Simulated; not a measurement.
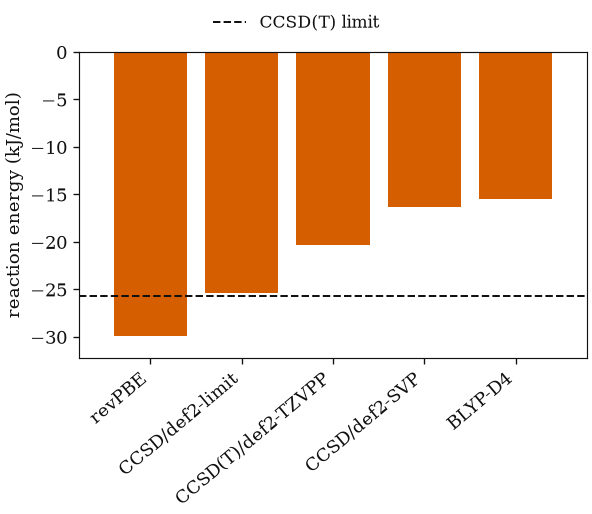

Electronic reaction energy of CH₃AlF₂O (C[O][Al]([F])[F]) + HBr (Br) → AlBrF₂ ([F][Al]([F])[Br]) + CH₄O (CO) (SMILES in brackets) at several levels (functionals in def2-TZVPP unless a basis is named), isolated molecules at PBE0-D4 triple-zeta geometries, minima by their frequencies, no zero-point or thermal terms. The line is frozen-core CCSD(T) at the basis limit (MP2 extrapolated from triple and quadruple zeta, plus CCSD(T) less MP2 in a smaller set). No dispersion term is added to revPBE. The distance of CCSD(T)/def2-TZVPP and CCSD/def2-SVP to the limit includes basis error. The limit lies 5.4 kJ/mol from CCSD(T)/def2-TZVPP, so the line itself is uncertain by a part of that.

Which level comes closest to the line (CCSD(T) limit), and which misses most?

Answer. Closest CCSD/def2-limit (−25.4 kJ/mol), against −25.7 kJ/mol; farthest BLYP-D4 (−15.5 kJ/mol).

What range do the values span, the line included?

Answer. From −29.9 kJ/mol (revPBE) to −15.5 kJ/mol (BLYP-D4).

Known limits of this run: no scalar relativity up to krypton; outer-core shells are correlated without core-valence functions, which makes the correlated values less sure; one conformer of each flexible molecule.
